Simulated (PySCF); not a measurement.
## Geometry relaxation of C2H2NaO (charge +1)

The run: geometry relaxation of C2H2NaO, charge +1. Method and program: PBE0-D3(BJ)/def2-SVP geometry optimisation, gas phase (PySCF 2.14.0).

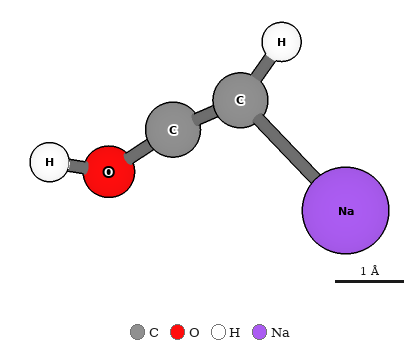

**Figure 1.** The starting structure (ball-and-stick view, seen at a tilt). Sticks mark near contacts.

Key numbers

```tsv
quantity	value
outcome	converged
total energy	−314.210212 hartree
point group	C1
hardware	1 CPU thread, shared host
wall time	5.6 s
peak memory	0.35 GiB
```

Input file
```
{"job": {"xc": "PBE0", "basis": "def2-SVP", "d3": "d3bj", "grid": 1, "kind": "geom"}, "charge": 1, "multiplicity": 1}
C      1.000954    -0.081380    -0.488905
C     -0.128915     0.097975    -0.071242
O     -1.360254     0.248347     0.181650
H      2.021066     0.178351    -0.341754
H     -1.696393    -0.268252     0.929843
Na     1.268097    -1.180510    -2.706986
```

The first line tells a small driver script what to run in PySCF; the rest is the geometry in Å.

Command:
```bash
OMP_NUM_THREADS=1 python <driver script> task.json out
```

The program's output
```
step   0  E = -314.20844596  max force = 0.024071
step   1  E = -314.21009198  max force = 0.001373
step   2  E = -314.21009568  max force = 0.002773
step   3  E = -314.21020040  max force = 0.001366
step   4  E = -314.21019832  max force = 0.000837
step   5  E = -314.21021174  max force = 0.000220
optimisation converged
```

Trajectory as extended XYZ (Å, eV, eV/Å), 6 frames, from step=0 to step=5
```
6
Properties=species:S:1:pos:R:3:forces:R:3 step=0 energy=-8550.04731
C     1.0010   -0.0814   -0.4889    0.5507  -0.2412  -0.4462
C    -0.1289    0.0980   -0.0712   -1.2378  -0.0876   0.2606
O    -1.3602    0.2483    0.1817   -0.1674   0.2855  -0.1238
H     2.0211    0.1784   -0.3417    0.8598   0.1828   0.1166
H    -1.6964   -0.2682    0.9298    0.0792  -0.1527   0.1228
Na    1.2681   -1.1805   -2.7070   -0.0845   0.0132   0.0701
6
Properties=species:S:1:pos:R:3:forces:R:3 step=1 energy=-8550.09210
C     1.0597   -0.0505   -0.4539    0.0558   0.0548   0.0105
C    -0.1056    0.0954   -0.0925    0.0112  -0.0235  -0.0195
O    -1.3494    0.2308    0.1266   -0.0706   0.0089  -0.0008
H     2.1009    0.2105   -0.3014    0.0032  -0.0282   0.0022
H    -1.6705   -0.3034    0.8741    0.0239  -0.0100  -0.0071
Na    1.0698   -1.1883   -2.6503   -0.0235  -0.0020   0.0147
6
Properties=species:S:1:pos:R:3:forces:R:3 step=2 energy=-8550.09221
C     1.1085   -0.0274   -0.4564   -0.0640  -0.0011   0.0347
C    -0.0579    0.1082   -0.1011   -0.0712   0.0122   0.0257
O    -1.3074    0.2300    0.1107   -0.0289   0.0090  -0.0253
H     2.1531    0.2113   -0.3207    0.1426  -0.0039  -0.0392
H    -1.6165   -0.2930    0.8700   -0.0040  -0.0099   0.0285
Na    0.8300   -1.2350   -2.6004    0.0255  -0.0063  -0.0245
6
Properties=species:S:1:pos:R:3:forces:R:3 step=3 energy=-8550.09505
C     1.0881   -0.0157   -0.4438   -0.0351   0.0115   0.0361
C    -0.0844    0.1130   -0.1016    0.0702  -0.0032  -0.0408
O    -1.3368    0.2274    0.0997    0.0177  -0.0214   0.0109
H     2.1380    0.2213   -0.3105   -0.0435  -0.0127  -0.0172
H    -1.6448   -0.2998    0.8573   -0.0111   0.0138  -0.0026
Na    0.9485   -1.2519   -2.5990    0.0018   0.0121   0.0136
6
Properties=species:S:1:pos:R:3:forces:R:3 step=4 energy=-8550.09500
C     1.0877   -0.0371   -0.4349    0.0089   0.0430   0.0243
C    -0.0840    0.0900   -0.0932    0.0018  -0.0155   0.0049
O    -1.3359    0.1998    0.1130    0.0111   0.0076  -0.0019
H     2.1383    0.1956   -0.3065   -0.0159  -0.0139  -0.0017
H    -1.6418   -0.3266    0.8720   -0.0012  -0.0055  -0.0047
Na    0.9436   -1.1275   -2.6480   -0.0046  -0.0157  -0.0209
6
Properties=species:S:1:pos:R:3:forces:R:3 step=5 energy=-8550.09536
C     1.0923   -0.0297   -0.4330   -0.0064   0.0113   0.0040
C    -0.0797    0.0939   -0.0922    0.0078  -0.0031  -0.0004
O    -1.3321    0.2051    0.1113   -0.0036   0.0012   0.0004
H     2.1439    0.1967   -0.3069    0.0024  -0.0065  -0.0036
H    -1.6408   -0.3232    0.8677   -0.0002  -0.0020  -0.0021
Na    0.9249   -1.1487   -2.6446   -0.0001  -0.0010   0.0017
```

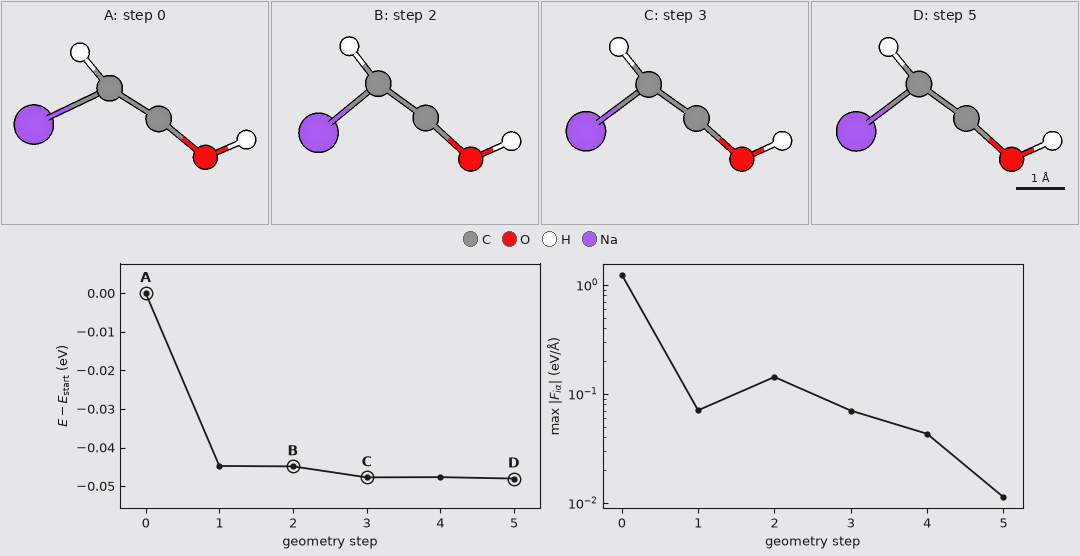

**Figure 2.** Frames of the relaxation (ball-and-stick view, seen at an oblique angle) above the curves, on which the letters mark them (steps are counted from 0).

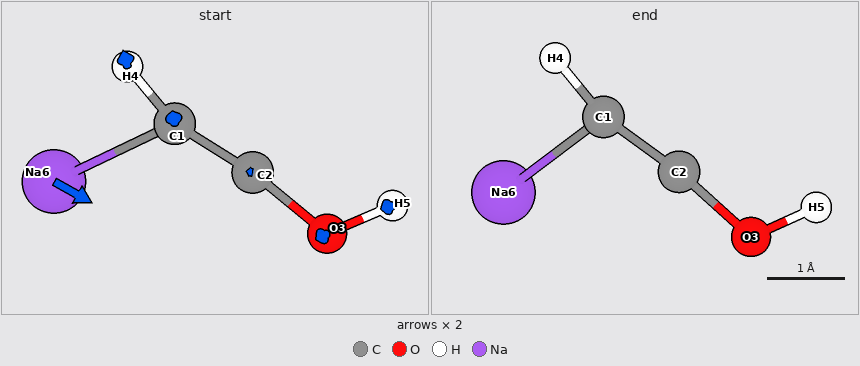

**Figure 3.** Before (left) and after (right) the relaxation, at one scale (ball-and-stick view, seen at an oblique angle). The blue arrows give the displacements, magnified 2 times. Over 5 geometry steps the energy falls by 0.048 eV. Largest force component: 1.2 eV/Å at the start, 0.011 eV/Å at the end. The atom that moves furthest after the best rigid fit is Na6 (0.29 Å). Largest moves by element: Na 0.29 Å, H 0.14 Å, C 0.13 Å, O 0.13 Å. Among the contacts that change: C1–H4 1.063 → 1.083 Å, C1–C2 1.218 → 1.227 Å, C2–O3 1.266 → 1.274 Å, C1–Na6 2.490 → 2.484 Å. Among the angles that change: C2–C1–Na6 118.0° → 103.2°, H4–C1–Na6 97.4° → 105.3°, C2–C1–H4 143.8° → 151.0°. (Atoms are counted from 1 in the order of the input.)

Hardware: one thread of Arm Neoverse V2. The machine was shared with other jobs.
